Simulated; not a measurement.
# Molecular dynamics of AlH4SCl (part 1 of 3)

- system: AlH4SCl
- method: RKS B3LYP-D4/def2-SVP

It belongs to a series of runs on one base structure; here: dynamics from the highest image of the converged band. Figures and captions count atoms from 1; the log counts them from 0 in places.

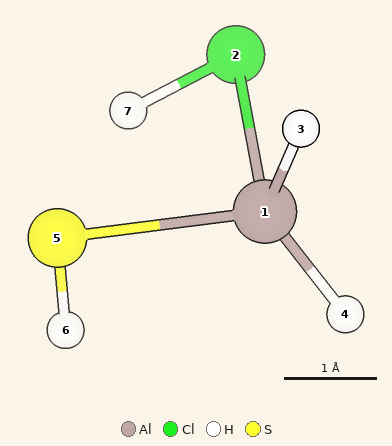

Fig. 1: The starting structure (ball-and-stick view, seen at a tilt; atoms are numbered from 1 in the order of the input). Sticks mark near contacts.

The input:
```yaml
crystal:
  periodic: [false, false, false]
  atoms:
    - { symbol: Al, position_ang: [0.114216, -0.437701, -0.163593] }
    - { symbol: Cl, position_ang: [-0.076437, -0.014866, 2.361714] }
    - { symbol: H, position_ang: [1.510784, 0.20041, -0.513023] }
    - { symbol: H, position_ang: [-1.295314, 0.001154, -0.717636] }
    - { symbol: S, position_ang: [0.266413, -2.641282, 0.464194] }
    - { symbol: H, position_ang: [-1.063901, -2.88249, 0.381376] }
    - { symbol: H, position_ang: [0.065037, -1.349124, 2.038167] }
basis:
  gaussian: { orbitals: def2-SVP }
hamiltonian:
  xc: b3lyp
  dispersion: d4
md:
  timestep: 0.5
  n_steps: 200
  ensemble: nve
  temperature: 100.0
  initial_velocities: maxwell_boltzmann
  seed: 2269
```

Run as:
```bash
dft run input.yaml --threads 1 --pin off --max-ram 2048MiB --backend cpu --events-out ev --progress --plain --runs-dir out
```

What the program printed:
```
Engine: dft, aarch64-unknown-linux-gnu
Functional definition: B3LYP
  parameter a0 = 0.2
  parameter ax = 0.72
  parameter ac = 0.81
  exchange = (1 - a0 - ax)*slater_x + ax*b88_x + a0*exact_x
  correlation = (1 - ac)*vwn_rpa_c + ac*lyp_c
738 factors; integrals over basis functions are off by at most 3.8e-4 eV
mean field evaluation 1: about -30012.5708 eV, gradient 1.5e1 eV
mean field evaluation 2: about -30012.9084 eV, gradient 1.2e1 eV
mean field evaluation 4: about -30013.3461 eV, gradient 4.3e-1 eV
mean field evaluation 8: about -30013.3464 eV, gradient 2.3e-2 eV
mean field -30013.34644963 eV, -1102.9701382470 hartree, gradient 4.1e-5 eV, S^2 0.000000; 0 other end points of the search recorded, 0 dependent functions left out
the calculation of the forces begins
reference -30013.34668675 eV, -1102.9701469608 hartree; 25, 25 occupied and 49, 49 virtual orbitals, 738 factors
md step     0: t =     0.00 fs  T =   100.0 K  F+E_penalty+E_count = -30013.60458036 eV  E_kin = 0.064630 eV  conserved = -30013.53995036 eV  (22 SCF iters)
these checks for a lower state are left out or cut short: starts, cluster_reference, orbital_swaps, neighbouring_geometries, increment
738 factors; integrals over basis functions are off by at most 3.8e-4 eV
mean field evaluation 16: about -30013.3455 eV, gradient 4.2e-1 eV
mean field -30013.34589001 eV, -1102.9701176813 hartree, gradient 7.4e-6 eV, S^2 0.000000; 0 other end points of the search recorded, 0 dependent functions left out
the calculation of the forces begins
reference -30013.34612728 eV, -1102.9701264007 hartree; 25, 25 occupied and 49, 49 virtual orbitals, 738 factors
md step     1: t =     0.50 fs  T =    99.0 K  F+E_penalty+E_count = -30013.60393646 eV  E_kin = 0.063995 eV  conserved = -30013.53994135 eV  (20 SCF iters)
[... from here on the SCF iterations and repeated set-up lines of each step are left out, up to the last step ...]
md step     2: t =     1.00 fs  T =    96.0 K  F+E_penalty+E_count = -30013.60193594 eV  E_kin = 0.062019 eV  conserved = -30013.53991648 eV  (20 SCF iters)
md step     3: t =     1.50 fs  T =    91.4 K  F+E_penalty+E_count = -30013.59896557 eV  E_kin = 0.059084 eV  conserved = -30013.53988113 eV  (20 SCF iters)
md step     4: t =     2.00 fs  T =    86.2 K  F+E_penalty+E_count = -30013.59557610 eV  E_kin = 0.055732 eV  conserved = -30013.53984372 eV  (20 SCF iters)
md step     5: t =     2.50 fs  T =    81.3 K  F+E_penalty+E_count = -30013.59234955 eV  E_kin = 0.052536 eV  conserved = -30013.53981370 eV  (20 SCF iters)
md step     6: t =     3.00 fs  T =    77.3 K  F+E_penalty+E_count = -30013.58975314 eV  E_kin = 0.049955 eV  conserved = -30013.53979848 eV  (20 SCF iters)
md step     7: t =     3.50 fs  T =    74.6 K  F+E_penalty+E_count = -30013.58802521 eV  E_kin = 0.048224 eV  conserved = -30013.53980098 eV  (20 SCF iters)
md step     8: t =     4.00 fs  T =    73.2 K  F+E_penalty+E_count = -30013.58712935 eV  E_kin = 0.047310 eV  conserved = -30013.53981887 eV  (21 SCF iters)
md step     9: t =     4.50 fs  T =    72.6 K  F+E_penalty+E_count = -30013.58678989 eV  E_kin = 0.046944 eV  conserved = -30013.53984559 eV  (21 SCF iters)
md step    10: t =     5.00 fs  T =    72.3 K  F+E_penalty+E_count = -30013.58659215 eV  E_kin = 0.046720 eV  conserved = -30013.53987263 eV  (21 SCF iters)
md step    11: t =     5.50 fs  T =    71.5 K  F+E_penalty+E_count = -30013.58611189 eV  E_kin = 0.046219 eV  conserved = -30013.53989310 eV  (22 SCF iters)
md step    12: t =     6.00 fs  T =    69.8 K  F+E_penalty+E_count = -30013.58502868 eV  E_kin = 0.045127 eV  conserved = -30013.53990216 eV  (22 SCF iters)
md step    13: t =     6.50 fs  T =    67.0 K  F+E_penalty+E_count = -30013.58319838 eV  E_kin = 0.043299 eV  conserved = -30013.53989898 eV  (22 SCF iters)
md step    14: t =     7.00 fs  T =    63.1 K  F+E_penalty+E_count = -30013.58066878 eV  E_kin = 0.040783 eV  conserved = -30013.53988584 eV  (21 SCF iters)
md step    15: t =     7.50 fs  T =    58.5 K  F+E_penalty+E_count = -30013.57764703 eV  E_kin = 0.037780 eV  conserved = -30013.53986667 eV  (22 SCF iters)
md step    16: t =     8.00 fs  T =    53.5 K  F+E_penalty+E_count = -30013.57443606 eV  E_kin = 0.034590 eV  conserved = -30013.53984637 eV  (21 SCF iters)
md step    17: t =     8.50 fs  T =    48.8 K  F+E_penalty+E_count = -30013.57135856 eV  E_kin = 0.031529 eV  conserved = -30013.53982945 eV  (21 SCF iters)
md step    18: t =     9.00 fs  T =    44.7 K  F+E_penalty+E_count = -30013.56868592 eV  E_kin = 0.028867 eV  conserved = -30013.53981901 eV  (21 SCF iters)
md step    19: t =     9.50 fs  T =    41.4 K  F+E_penalty+E_count = -30013.56658549 eV  E_kin = 0.026769 eV  conserved = -30013.53981688 eV  (20 SCF iters)
md step    20: t =    10.00 fs  T =    39.1 K  F+E_penalty+E_count = -30013.56509156 eV  E_kin = 0.025268 eV  conserved = -30013.53982325 eV  (20 SCF iters)
md step    21: t =    10.50 fs  T =    37.5 K  F+E_penalty+E_count = -30013.56410445 eV  E_kin = 0.024268 eV  conserved = -30013.53983638 eV  (24 SCF iters)
md step    22: t =    11.00 fs  T =    36.5 K  F+E_penalty+E_count = -30013.56341822 eV  E_kin = 0.023565 eV  conserved = -30013.53985302 eV  (21 SCF iters)
md step    23: t =    11.50 fs  T =    35.4 K  F+E_penalty+E_count = -30013.56277302 eV  E_kin = 0.022904 eV  conserved = -30013.53986889 eV  (20 SCF iters)
md step    24: t =    12.00 fs  T =    34.1 K  F+E_penalty+E_count = -30013.56192472 eV  E_kin = 0.022045 eV  conserved = -30013.53987942 eV  (20 SCF iters)
md step    25: t =    12.50 fs  T =    32.2 K  F+E_penalty+E_count = -30013.56071795 eV  E_kin = 0.020838 eV  conserved = -30013.53988038 eV  (21 SCF iters)
md step    26: t =    13.00 fs  T =    29.8 K  F+E_penalty+E_count = -30013.55914654 eV  E_kin = 0.019276 eV  conserved = -30013.53987029 eV  (21 SCF iters)
md step    27: t =    13.50 fs  T =    27.1 K  F+E_penalty+E_count = -30013.55737756 eV  E_kin = 0.017527 eV  conserved = -30013.53985057 eV  (21 SCF iters)
md step    28: t =    14.00 fs  T =    24.6 K  F+E_penalty+E_count = -30013.55572629 eV  E_kin = 0.015900 eV  conserved = -30013.53982622 eV  (20 SCF iters)
md step    29: t =    14.50 fs  T =    22.9 K  F+E_penalty+E_count = -30013.55457758 eV  E_kin = 0.014773 eV  conserved = -30013.53980460 eV  (20 SCF iters)
md step    30: t =    15.00 fs  T =    22.4 K  F+E_penalty+E_count = -30013.55427073 eV  E_kin = 0.014477 eV  conserved = -30013.53979326 eV  (21 SCF iters)
md step    31: t =    15.50 fs  T =    23.5 K  F+E_penalty+E_count = -30013.55498233 eV  E_kin = 0.015185 eV  conserved = -30013.53979721 eV  (21 SCF iters)
md step    32: t =    16.00 fs  T =    26.0 K  F+E_penalty+E_count = -30013.55664911 eV  E_kin = 0.016832 eV  conserved = -30013.53981694 eV  (21 SCF iters)
md step    33: t =    16.50 fs  T =    29.6 K  F+E_penalty+E_count = -30013.55896205 eV  E_kin = 0.019114 eV  conserved = -30013.53984758 eV  (20 SCF iters)
md step    34: t =    17.00 fs  T =    33.4 K  F+E_penalty+E_count = -30013.56143931 eV  E_kin = 0.021558 eV  conserved = -30013.53988103 eV  (20 SCF iters)
md step    35: t =    17.50 fs  T =    36.6 K  F+E_penalty+E_count = -30013.56355291 eV  E_kin = 0.023645 eV  conserved = -30013.53990817 eV  (20 SCF iters)
md step    36: t =    18.00 fs  T =    38.6 K  F+E_penalty+E_count = -30013.56486916 eV  E_kin = 0.024947 eV  conserved = -30013.53992227 eV  (20 SCF iters)
md step    37: t =    18.50 fs  T =    39.0 K  F+E_penalty+E_count = -30013.56515708 eV  E_kin = 0.025237 eV  conserved = -30013.53992031 eV  (20 SCF iters)
md step    38: t =    19.00 fs  T =    38.0 K  F+E_penalty+E_count = -30013.56443844 eV  E_kin = 0.024535 eV  conserved = -30013.53990336 eV  (21 SCF iters)
md step    39: t =    19.50 fs  T =    35.7 K  F+E_penalty+E_count = -30013.56297209 eV  E_kin = 0.023096 eV  conserved = -30013.53987592 eV  (20 SCF iters)
md step    40: t =    20.00 fs  T =    33.0 K  F+E_penalty+E_count = -30013.56118476 eV  E_kin = 0.021340 eV  conserved = -30013.53984437 eV  (20 SCF iters)
md step    41: t =    20.50 fs  T =    30.6 K  F+E_penalty+E_count = -30013.55957138 eV  E_kin = 0.019756 eV  conserved = -30013.53981536 eV  (20 SCF iters)
md step    42: t =    21.00 fs  T =    29.1 K  F+E_penalty+E_count = -30013.55858946 eV  E_kin = 0.018795 eV  conserved = -30013.53979458 eV  (20 SCF iters)
md step    43: t =    21.50 fs  T =    29.1 K  F+E_penalty+E_count = -30013.55856807 eV  E_kin = 0.018782 eV  conserved = -30013.53978589 eV  (21 SCF iters)
md step    44: t =    22.00 fs  T =    30.7 K  F+E_penalty+E_count = -30013.55964545 eV  E_kin = 0.019855 eV  conserved = -30013.53979087 eV  (21 SCF iters)
md step    45: t =    22.50 fs  T =    33.9 K  F+E_penalty+E_count = -30013.56174297 eV  E_kin = 0.021934 eV  conserved = -30013.53980871 eV  (24 SCF iters)
md step    46: t =    23.00 fs  T =    38.3 K  F+E_penalty+E_count = -30013.56457806 eV  E_kin = 0.024742 eV  conserved = -30013.53983633 eV  (21 SCF iters)
md step    47: t =    23.50 fs  T =    43.1 K  F+E_penalty+E_count = -30013.56771397 eV  E_kin = 0.027845 eV  conserved = -30013.53986871 eV  (20 SCF iters)
md step    48: t =    24.00 fs  T =    47.6 K  F+E_penalty+E_count = -30013.57064022 eV  E_kin = 0.030741 eV  conserved = -30013.53989969 eV  (21 SCF iters)
md step    49: t =    24.50 fs  T =    51.0 K  F+E_penalty+E_count = -30013.57287201 eV  E_kin = 0.032949 eV  conserved = -30013.53992264 eV  (21 SCF iters)
md step    50: t =    25.00 fs  T =    52.8 K  F+E_penalty+E_count = -30013.57405280 eV  E_kin = 0.034120 eV  conserved = -30013.53993232 eV  (22 SCF iters)
md step    51: t =    25.50 fs  T =    52.8 K  F+E_penalty+E_count = -30013.57403704 eV  E_kin = 0.034111 eV  conserved = -30013.53992598 eV  (22 SCF iters)
md step    52: t =    26.00 fs  T =    51.1 K  F+E_penalty+E_count = -30013.57293154 eV  E_kin = 0.033027 eV  conserved = -30013.53990484 eV  (21 SCF iters)
md step    53: t =    26.50 fs  T =    48.3 K  F+E_penalty+E_count = -30013.57107660 eV  E_kin = 0.031203 eV  conserved = -30013.53987350 eV  (22 SCF iters)
md step    54: t =    27.00 fs  T =    45.1 K  F+E_penalty+E_count = -30013.56896700 eV  E_kin = 0.029127 eV  conserved = -30013.53984041 eV  (22 SCF iters)
md step    55: t =    27.50 fs  T =    42.3 K  F+E_penalty+E_count = -30013.56712450 eV  E_kin = 0.027310 eV  conserved = -30013.53981423 eV  (20 SCF iters)
md step    56: t =    28.00 fs  T =    40.5 K  F+E_penalty+E_count = -30013.56596217 eV  E_kin = 0.026161 eV  conserved = -30013.53980162 eV  (20 SCF iters)
md step    57: t =    28.50 fs  T =    40.0 K  F+E_penalty+E_count = -30013.56568102 eV  E_kin = 0.025876 eV  conserved = -30013.53980491 eV  (20 SCF iters)
md step    58: t =    29.00 fs  T =    40.9 K  F+E_penalty+E_count = -30013.56623355 eV  E_kin = 0.026412 eV  conserved = -30013.53982147 eV  (20 SCF iters)
md step    59: t =    29.50 fs  T =    42.6 K  F+E_penalty+E_count = -30013.56736333 eV  E_kin = 0.027518 eV  conserved = -30013.53984506 eV  (21 SCF iters)
md step    60: t =    30.00 fs  T =    44.6 K  F+E_penalty+E_count = -30013.56870156 eV  E_kin = 0.028834 eV  conserved = -30013.53986788 eV  (20 SCF iters)
md step    61: t =    30.50 fs  T =    46.4 K  F+E_penalty+E_count = -30013.56988488 eV  E_kin = 0.030001 eV  conserved = -30013.53988411 eV  (22 SCF iters)
md step    62: t =    31.00 fs  T =    47.6 K  F+E_penalty+E_count = -30013.57065236 eV  E_kin = 0.030762 eV  conserved = -30013.53989022 eV  (21 SCF iters)
md step    63: t =    31.50 fs  T =    48.0 K  F+E_penalty+E_count = -30013.57090038 eV  E_kin = 0.031014 eV  conserved = -30013.53988613 eV  (20 SCF iters)
md step    64: t =    32.00 fs  T =    47.7 K  F+E_penalty+E_count = -30013.57068600 eV  E_kin = 0.030812 eV  conserved = -30013.53987429 eV  (20 SCF iters)
md step    65: t =    32.50 fs  T =    46.9 K  F+E_penalty+E_count = -30013.57018991 eV  E_kin = 0.030331 eV  conserved = -30013.53985873 eV  (20 SCF iters)
md step    66: t =    33.00 fs  T =    46.1 K  F+E_penalty+E_count = -30013.56965551 eV  E_kin = 0.029812 eV  conserved = -30013.53984337 eV  (21 SCF iters)
md step    67: t =    33.50 fs  T =    45.6 K  F+E_penalty+E_count = -30013.56932395 eV  E_kin = 0.029492 eV  conserved = -30013.53983183 eV  (21 SCF iters)
md step    68: t =    34.00 fs  T =    45.7 K  F+E_penalty+E_count = -30013.56937713 eV  E_kin = 0.029551 eV  conserved = -30013.53982647 eV  (20 SCF iters)
md step    69: t =    34.50 fs  T =    46.5 K  F+E_penalty+E_count = -30013.56989858 eV  E_kin = 0.030070 eV  conserved = -30013.53982841 eV  (24 SCF iters)
md step    70: t =    35.00 fs  T =    48.0 K  F+E_penalty+E_count = -30013.57085617 eV  E_kin = 0.031019 eV  conserved = -30013.53983723 eV  (21 SCF iters)
md step    71: t =    35.50 fs  T =    49.9 K  F+E_penalty+E_count = -30013.57210839 eV  E_kin = 0.032257 eV  conserved = -30013.53985106 eV  (21 SCF iters)
md step    72: t =    36.00 fs  T =    51.9 K  F+E_penalty+E_count = -30013.57343430 eV  E_kin = 0.033567 eV  conserved = -30013.53986704 eV  (20 SCF iters)
md step    73: t =    36.50 fs  T =    53.7 K  F+E_penalty+E_count = -30013.57458280 eV  E_kin = 0.034702 eV  conserved = -30013.53988103 eV  (20 SCF iters)
md step    74: t =    37.00 fs  T =    54.8 K  F+E_penalty+E_count = -30013.57533693 eV  E_kin = 0.035448 eV  conserved = -30013.53988891 eV  (20 SCF iters)
md step    75: t =    37.50 fs  T =    55.2 K  F+E_penalty+E_count = -30013.57557943 eV  E_kin = 0.035692 eV  conserved = -30013.53988732 eV  (21 SCF iters)
md step    76: t =    38.00 fs  T =    54.9 K  F+E_penalty+E_count = -30013.57534394 eV  E_kin = 0.035469 eV  conserved = -30013.53987501 eV  (21 SCF iters)
md step    77: t =    38.50 fs  T =    54.1 K  F+E_penalty+E_count = -30013.57483251 eV  E_kin = 0.034979 eV  conserved = -30013.53985379 eV  (21 SCF iters)
md step    78: t =    39.00 fs  T =    53.5 K  F+E_penalty+E_count = -30013.57438517 eV  E_kin = 0.034556 eV  conserved = -30013.53982887 eV  (21 SCF iters)
md step    79: t =    39.50 fs  T =    53.5 K  F+E_penalty+E_count = -30013.57439836 eV  E_kin = 0.034591 eV  conserved = -30013.53980728 eV  (20 SCF iters)
md step    80: t =    40.00 fs  T =    54.8 K  F+E_penalty+E_count = -30013.57521099 eV  E_kin = 0.035414 eV  conserved = -30013.53979658 eV  (21 SCF iters)
md step    81: t =    40.50 fs  T =    57.5 K  F+E_penalty+E_count = -30013.57698879 eV  E_kin = 0.037187 eV  conserved = -30013.53980171 eV  (21 SCF iters)
md step    82: t =    41.00 fs  T =    61.6 K  F+E_penalty+E_count = -30013.57964964 eV  E_kin = 0.039827 eV  conserved = -30013.53982285 eV  (20 SCF iters)
md step    83: t =    41.50 fs  T =    66.5 K  F+E_penalty+E_count = -30013.58286018 eV  E_kin = 0.043005 eV  conserved = -30013.53985527 eV  (20 SCF iters)
md step    84: t =    42.00 fs  T =    71.5 K  F+E_penalty+E_count = -30013.58610930 eV  E_kin = 0.046219 eV  conserved = -30013.53989075 eV  (21 SCF iters)
md step    85: t =    42.50 fs  T =    75.7 K  F+E_penalty+E_count = -30013.58883602 eV  E_kin = 0.048916 eV  conserved = -30013.53991997 eV  (21 SCF iters)
md step    86: t =    43.00 fs  T =    78.3 K  F+E_penalty+E_count = -30013.59057233 eV  E_kin = 0.050636 eV  conserved = -30013.53993614 eV  (22 SCF iters)
md step    87: t =    43.50 fs  T =    79.1 K  F+E_penalty+E_count = -30013.59105507 eV  E_kin = 0.051119 eV  conserved = -30013.53993564 eV  (21 SCF iters)
md step    88: t =    44.00 fs  T =    77.9 K  F+E_penalty+E_count = -30013.59028218 eV  E_kin = 0.050363 eV  conserved = -30013.53991919 eV  (21 SCF iters)
md step    89: t =    44.50 fs  T =    75.2 K  F+E_penalty+E_count = -30013.58850262 eV  E_kin = 0.048611 eV  conserved = -30013.53989121 eV  (20 SCF iters)
md step    90: t =    45.00 fs  T =    71.6 K  F+E_penalty+E_count = -30013.58615049 eV  E_kin = 0.046293 eV  conserved = -30013.53985797 eV  (20 SCF iters)
```

The B3LYP-D4/def2-SVP dynamics run behind this (7 atoms in its input) took 8.1 min on one thread of Arm Neoverse V1, with a peak memory of 0.14 GiB. The host was shared with other jobs. The program was a development build.
